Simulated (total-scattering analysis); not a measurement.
# Liquid BeF₂: partial g(r) and coordination numbers

Liquid BeF₂ at 1920 K, in a periodic box of 72 atoms; ab initio molecular dynamics, DFT, PBE, plane waves, PAW, Nose-Hoover chain, no spin, fixed volume, run in the unnamed code. The density is 1.95 g/cm³, the mean pressure 1.9 GPa. All curves are averages over 1.1 ps. Such a short run of a small cell gives bond lengths well, but not slow rearrangements or the number of rare bonds. How it was made: a classical melt of SiO2 with the elements renamed and the cell rescaled, run at 1920 K first.

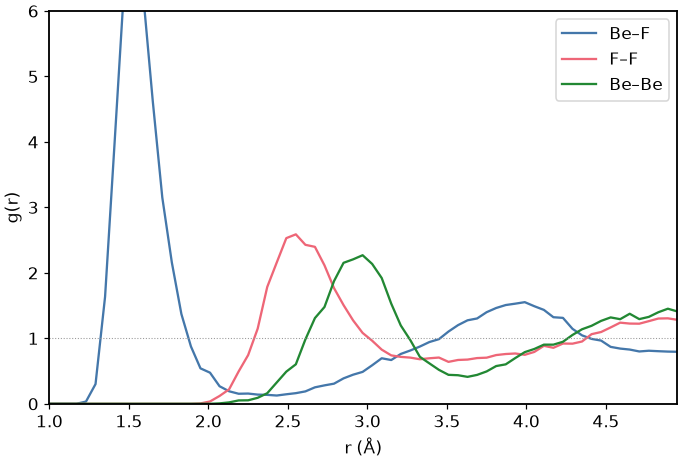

The first peak of Be–F runs out of the frame, up to g = 7.0. The Be–F curve has its first peak at 1.53 Å and its first minimum at 2.42 Å. Counting up to there gives 3.87 F atoms around each Be. Seen from F there are 1.94 Be: the same bonds, shared out over 2.00 times as many atoms. F–F and Be–Be pairs mostly aren't bonded: their first peaks are distances between second neighbours. Where g is still large at the end of a shell, the count depends much on where that end is set.

| pair a–b | first peak (Å) | end of the first shell (Å) | g there | b around a | a around b |
| --- | --- | --- | --- | --- | --- |
| Be–F | 1.53 | 2.42 | 0.13 | 3.87 | 1.94 |
| F–F | 2.53 | 3.56 | 0.67 | 8.78 | 8.78 |
| Be–Be | 2.95 | 3.62 | 0.43 | 3.94 | 3.94 |

Values given without a source come from calculations.

The run (unnamed code, dynamics of 941 steps, PBE, BeF2, 72 atoms, k-mesh 1×1×1, cutoff 420 eV) took 79 min on 4 threads of Arm Neoverse V1, shared host.
